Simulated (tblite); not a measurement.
# Run report: C$_{4}$H$_{6}$Cl$_{2}$Si, geometry relaxation

The run: geometry relaxation of C$_{4}$H$_{6}$Cl$_{2}$Si. Method and program: GFN2-xTB geometry optimisation, gas phase (tblite 0.8.0).

It belongs to a series of runs on one base structure; here: H on C replaced by CHCl2.

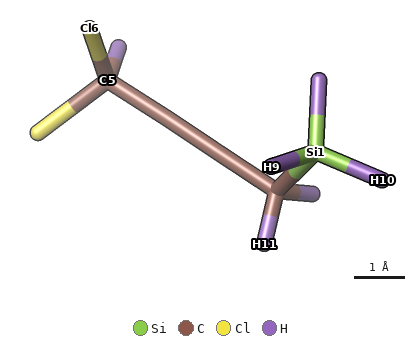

**Figure 1.** The starting structure (stick view, seen at a tilt; atoms are numbered from 1 in the order of the input). Bond lengths as drawn: C–C 1.23 to 1.48 Å, C–Cl 1.76 to 1.77 Å, C–H 1.11 to 1.12 Å, C–Si 1.87 Å and H–Si 1.46 to 1.47 Å.

Input file
```
{"job": {"kind": "relax", "xc": "GFN2-xTB", "basis": "xTB"}, "charge": 0, "multiplicity": 1}
Si     2.290000     0.159100     0.498800
C      1.111900    -1.050100    -0.314600
C     -0.200400    -0.444000    -0.298100
C     -1.323600     0.064400    -0.318800
C     -2.676300     0.658200    -0.304600
Cl    -2.629800     2.027800     0.792800
Cl    -3.889900    -0.481500     0.282300
H      2.024500     1.453400    -0.119700
H      1.963400     0.164900     1.932300
H      3.657000    -0.275300     0.248800
H      1.145500    -2.001100     0.257900
H      1.438600    -1.322200    -1.345900
H     -2.915500     1.046800    -1.328900
```

The first line tells a small driver script what to run in tblite; the rest is the geometry in Å.

Run on 1 CPU thread, shared host.

Command:
```bash
OMP_NUM_THREADS=1 python <driver script> task.json out
```

Log
```
step      E/eV     max force
  0    -608.94250    2.764
  1    -608.92877    6.142
  2    -609.09382    0.608
  3    -609.11637    0.506
  4    -609.14621    0.408
  5    -609.15441    0.299
  6    -609.16077    0.154
  7    -609.16276    0.135
  8    -609.16553    0.163
  9    -609.16753    0.127
 10    -609.16911    0.090
 11    -609.16990    0.073
 12    -609.17038    0.049
 13    -609.17074    0.062
 14    -609.17110    0.069
 15    -609.17144    0.053
 16    -609.17176    0.052
 17    -609.17209    0.052
 18    -609.17240    0.052
 19    -609.17265    0.046
 20    -609.17283    0.037
 21    -609.17301    0.040
 22    -609.17322    0.047
 23    -609.17346    0.053
 24    -609.17367    0.035
 25    -609.17381    0.038
 26    -609.17395    0.042
 27    -609.17412    0.038
 28    -609.17432    0.042
 29    -609.17448    0.032
 30    -609.17460    0.032
 31    -609.17473    0.035
 32    -609.17491    0.039
 33    -609.17512    0.047
 34    -609.17532    0.039
 35    -609.17547    0.036
 36    -609.17562    0.036
 37    -609.17581    0.042
 38    -609.17605    0.053
 39    -609.17633    0.055
 40    -609.17658    0.046
 41    -609.17675    0.035
 42    -609.17686    0.024
 43    -609.17697    0.029
 44    -609.17713    0.048
 45    -609.17735    0.067
 46    -609.17759    0.062
 47    -609.17777    0.034
 48    -609.17789    0.033
 49    -609.17800    0.031
 50    -609.17817    0.049
 51    -609.17836    0.049
 52    -609.17849    0.027
 53    -609.17856    0.018
 54    -609.17859    0.015
 55    -609.17862    0.014
 56    -609.17865    0.014
 57    -609.17868    0.015
 58    -609.17871    0.018
 59    -609.17874    0.017
 60    -609.17877    0.013
 61    -609.17881    0.013
 62    -609.17885    0.016
 63    -609.17888    0.016
 64    -609.17890    0.013
 65    -609.17891    0.010
 66    -609.17892    0.011
 67    -609.17894    0.016
 68    -609.17896    0.021
 69    -609.17899    0.020
 70    -609.17903    0.015
 71    -609.17906    0.017
 72    -609.17910    0.018
 73    -609.17916    0.029
 74    -609.17924    0.036
 75    -609.17932    0.027
 76    -609.17938    0.024
 77    -609.17942    0.020
 78    -609.17946    0.015
 79    -609.17951    0.016
 80    -609.17956    0.013
 81    -609.17959    0.015
 82    -609.17962    0.013
 83    -609.17964    0.012
 84    -609.17967    0.010
```

Trajectory as extended XYZ (Å, eV, eV/Å), 8 of the 85 frames kept, from step=0 to step=84
```
13
Properties=species:S:1:pos:R:3:forces:R:3 step=0 energy=-608.94250
Si    2.2900    0.1591    0.4988    0.3580   0.6170   0.4560
C     1.1119   -1.0501   -0.3146   -0.2930  -0.8730  -0.4870
C    -0.2004   -0.4440   -0.2981   -2.6750   0.6630  -0.2160
C    -1.3236    0.0644   -0.3188    1.8320  -1.1480  -0.0970
C    -2.6763    0.6582   -0.3046    1.6680  -0.2390  -0.8730
Cl   -2.6298    2.0278    0.7928   -0.0780   0.7470   0.4230
Cl   -3.8899   -0.4815    0.2823   -0.2300  -0.3010  -0.1360
H     2.0245    1.4534   -0.1197    0.0980   0.1280   0.0340
H     1.9634    0.1649    1.9323    0.1150   0.0560  -0.1240
H     3.6570   -0.2753    0.2488    0.1460  -0.0510   0.0240
H     1.1455   -2.0011    0.2579   -0.3860   0.4580  -0.2660
H     1.4386   -1.3222   -1.3459   -0.4320   0.3460   0.5470
H    -2.9155    1.0468   -1.3289   -0.1230  -0.4030   0.7140
13
Properties=species:S:1:pos:R:3:forces:R:3 step=12 energy=-609.17038
Si    2.2854    0.1855    0.5046    0.0190   0.0070   0.0220
C     1.0769   -1.0633   -0.3140    0.0470   0.0060   0.0110
C    -0.2439   -0.5090   -0.3187    0.0070   0.0000   0.0050
C    -1.3171    0.0322   -0.3349   -0.0260  -0.0080  -0.0350
C    -2.6068    0.6486   -0.3083   -0.0230   0.0110   0.0040
Cl   -2.5970    2.0695    0.7977   -0.0110  -0.0310   0.0000
Cl   -3.8604   -0.5158    0.2443    0.0220   0.0340  -0.0020
H     2.0670    1.4976   -0.1025    0.0220  -0.0170   0.0150
H     2.0010    0.1994    1.9381    0.0080   0.0340   0.0020
H     3.6537   -0.2783    0.2613   -0.0280  -0.0230  -0.0100
H     1.0693   -2.0022    0.2428    0.0120   0.0040  -0.0390
H     1.3841   -1.2798   -1.3391   -0.0230  -0.0080   0.0230
H    -2.9165    1.0161   -1.2889   -0.0270  -0.0090   0.0040
13
Properties=species:S:1:pos:R:3:forces:R:3 step=24 energy=-609.17367
Si    2.2927    0.1826    0.5140    0.0180   0.0270   0.0130
C     1.0762   -1.0532   -0.3084   -0.0280   0.0150  -0.0030
C    -0.2488   -0.5068   -0.3139   -0.0050   0.0260  -0.0040
C    -1.3254    0.0268   -0.3621   -0.0240  -0.0110   0.0140
C    -2.6160    0.6431   -0.3175   -0.0070  -0.0080   0.0000
Cl   -2.5902    2.0532    0.7996   -0.0020   0.0070   0.0060
Cl   -3.8635   -0.5195    0.2506    0.0180   0.0020  -0.0090
H     2.1006    1.4966   -0.0940    0.0160   0.0080  -0.0220
H     2.0159    0.2367    1.9475    0.0020  -0.0160   0.0050
H     3.6444   -0.3187    0.2586    0.0030  -0.0120   0.0140
H     1.0733   -1.9997    0.2338   -0.0010  -0.0110  -0.0050
H     1.3804   -1.2573   -1.3361    0.0110  -0.0150  -0.0100
H    -2.9440    1.0166   -1.2898   -0.0010  -0.0130   0.0010
13
Properties=species:S:1:pos:R:3:forces:R:3 step=36 energy=-609.17562
Si    2.3087    0.1853    0.5192   -0.0030  -0.0310  -0.0180
C     1.0739   -1.0290   -0.3120    0.0120  -0.0070  -0.0020
C    -0.2491   -0.4793   -0.3210   -0.0070  -0.0110  -0.0020
C    -1.3405    0.0228   -0.3680   -0.0060   0.0010   0.0110
C    -2.6340    0.6306   -0.3174   -0.0100   0.0220   0.0030
Cl   -2.6036    2.0423    0.7984   -0.0150   0.0170   0.0130
Cl   -3.8744   -0.5337    0.2576    0.0140  -0.0140   0.0030
H     2.1704    1.4935   -0.1159    0.0060   0.0050   0.0090
H     2.0267    0.2475    1.9512   -0.0220   0.0160  -0.0020
H     3.6434   -0.3687    0.2894    0.0330  -0.0050   0.0010
H     1.0605   -1.9784    0.2269    0.0070   0.0100  -0.0120
H     1.3831   -1.2349   -1.3391   -0.0050   0.0030   0.0150
H    -2.9695    1.0026   -1.2870   -0.0020  -0.0050  -0.0190
13
Properties=species:S:1:pos:R:3:forces:R:3 step=48 energy=-609.17789
Si    2.3341    0.1729    0.5153   -0.0080   0.0050   0.0120
C     1.0725   -1.0093   -0.3210   -0.0030   0.0030  -0.0070
C    -0.2484   -0.4513   -0.3186   -0.0040  -0.0070   0.0010
C    -1.3440    0.0433   -0.3546    0.0000   0.0070  -0.0020
C    -2.6507    0.6255   -0.3097    0.0090   0.0230  -0.0010
Cl   -2.6624    2.0484    0.7922    0.0000  -0.0040   0.0200
Cl   -3.8618   -0.5678    0.2685    0.0100  -0.0040   0.0090
H     2.2693    1.4813   -0.1333   -0.0030  -0.0180  -0.0110
H     1.9989    0.2778    1.9337    0.0050   0.0020   0.0030
H     3.6585   -0.4284    0.3358   -0.0220  -0.0010   0.0050
H     1.0518   -1.9648    0.2068    0.0040   0.0050   0.0070
H     1.3725   -1.2108   -1.3509    0.0000   0.0100  -0.0150
H    -2.9945    0.9836   -1.2820    0.0120  -0.0210  -0.0220
13
Properties=species:S:1:pos:R:3:forces:R:3 step=60 energy=-609.17877
Si    2.3350    0.1698    0.5190    0.0060   0.0050  -0.0050
C     1.0719   -1.0021   -0.3269   -0.0010  -0.0010  -0.0030
C    -0.2483   -0.4443   -0.3182    0.0010   0.0030   0.0070
C    -1.3398    0.0592   -0.3491   -0.0010  -0.0040  -0.0010
C    -2.6520    0.6278   -0.3059    0.0010  -0.0030   0.0010
Cl   -2.6871    2.0501    0.7946    0.0050   0.0020   0.0020
Cl   -3.8440   -0.5840    0.2780    0.0010   0.0060  -0.0050
H     2.2983    1.4669   -0.1543    0.0000  -0.0110   0.0050
H     1.9873    0.2973    1.9325   -0.0010   0.0040  -0.0080
H     3.6492   -0.4593    0.3623   -0.0080   0.0060   0.0080
H     1.0531   -1.9617    0.1931   -0.0050  -0.0040  -0.0030
H     1.3686   -1.1921   -1.3601    0.0110  -0.0010  -0.0040
H    -2.9966    0.9731   -1.2829   -0.0080  -0.0020   0.0060
13
Properties=species:S:1:pos:R:3:forces:R:3 step=72 energy=-609.17910
Si    2.3344    0.1678    0.5210   -0.0070  -0.0020  -0.0010
C     1.0730   -1.0006   -0.3333    0.0110   0.0010  -0.0060
C    -0.2462   -0.4400   -0.3234    0.0020  -0.0120   0.0040
C    -1.3389    0.0609   -0.3506   -0.0030  -0.0140  -0.0040
C    -2.6520    0.6267   -0.3008   -0.0080  -0.0140  -0.0060
Cl   -2.6820    2.0471    0.8002   -0.0030   0.0130   0.0100
Cl   -3.8409   -0.5876    0.2854    0.0070   0.0010   0.0090
H     2.3154    1.4545   -0.1717    0.0040   0.0030   0.0010
H     1.9661    0.3200    1.9264   -0.0040  -0.0010  -0.0020
H     3.6468   -0.4706    0.3947   -0.0050   0.0000   0.0030
H     1.0502   -1.9658    0.1765    0.0000   0.0130   0.0030
H     1.3748   -1.1812   -1.3668   -0.0010  -0.0030  -0.0040
H    -3.0051    0.9691   -1.2754    0.0050   0.0160  -0.0060
13
Properties=species:S:1:pos:R:3:forces:R:3 step=84 energy=-609.17967
Si    2.3246    0.1711    0.5213   -0.0030  -0.0010   0.0050
C     1.0777   -0.9988   -0.3511   -0.0040   0.0030  -0.0020
C    -0.2448   -0.4462   -0.3375    0.0000  -0.0010  -0.0010
C    -1.3393    0.0513   -0.3593    0.0020   0.0010   0.0040
C    -2.6495    0.6220   -0.2917    0.0010  -0.0020  -0.0010
Cl   -2.6585    2.0395    0.8159    0.0010   0.0060   0.0040
Cl   -3.8338   -0.5883    0.3088   -0.0020   0.0000  -0.0010
H     2.3543    1.4410   -0.2007   -0.0020   0.0090  -0.0020
H     1.9041    0.3599    1.9072   -0.0020   0.0030   0.0020
H     3.6310   -0.4877    0.4618    0.0040  -0.0060  -0.0030
H     1.0598   -1.9671    0.1523    0.0000  -0.0030   0.0030
H     1.3827   -1.1694   -1.3851    0.0060  -0.0040  -0.0070
H    -3.0126    0.9733   -1.2597   -0.0010  -0.0030  -0.0020
```

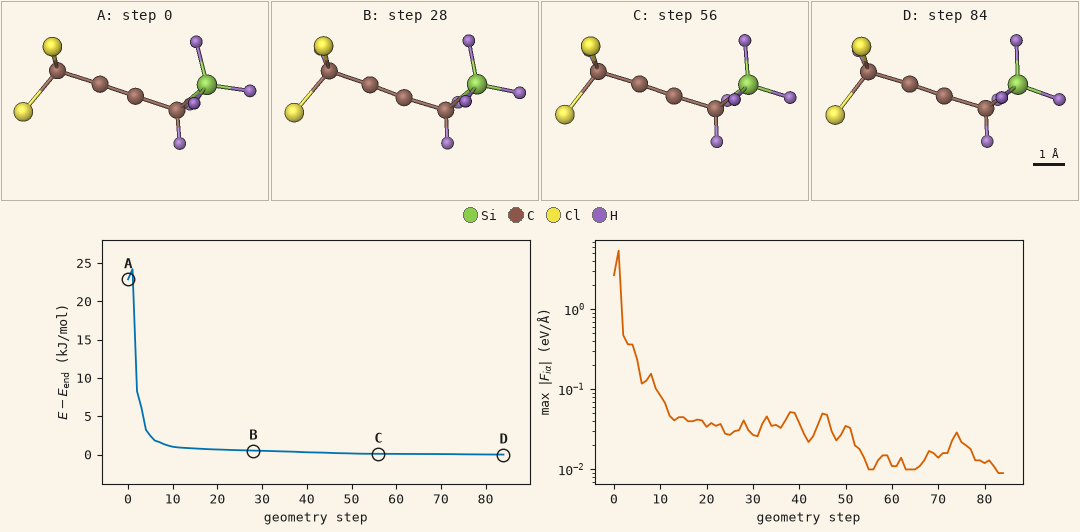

**Figure 2.** Frames of the relaxation (ball-and-stick view, seen at a tilt) above the curves, on which the letters mark them (steps are counted from 0).

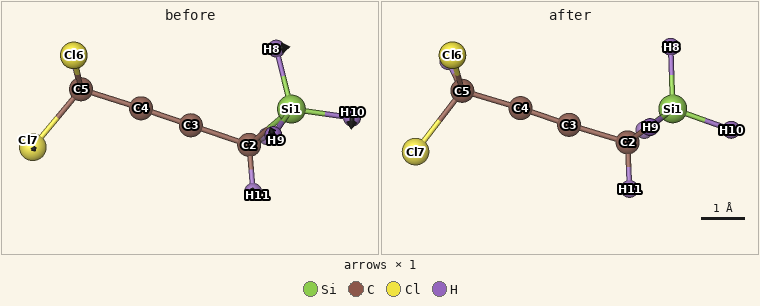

**Figure 3.** Before (left) and after (right) the relaxation, at one scale (ball-and-stick view, seen at a tilt). The black arrows give the displacements, at true length. The atom that moves furthest after the best rigid fit is H8 (0.34 Å). By element the largest moves are H 0.34 Å, Cl 0.12 Å, C 0.07 Å, Si 0.04 Å. Distances before and after: C4–C5 1.477 → 1.431 Å, Si1–C2 1.874 → 1.920 Å, C5–Cl6 1.756 → 1.799 Å, C5–Cl7 1.765 → 1.797 Å. Among the angles that change: Cl7–C5–H13 112.4° → 107.1°, C4–C5–H13 109.0° → 113.0°, Si1–C2–C3 107.2° → 111.1°. After 84 geometry steps the energy has fallen by 22.9 kJ/mol. Largest force component: 2.7 eV/Å at the start, 0.009 eV/Å at the end. (Atoms are counted from 1 in the order of the input.)

Summary

- outcome: converged
- total energy: −609.1797 eV
- wall time: 2.3 s
- peak memory: 0.18 GiB

Hardware: one thread of Intel Xeon at 2.5 GHz. The machine was shared with other jobs.
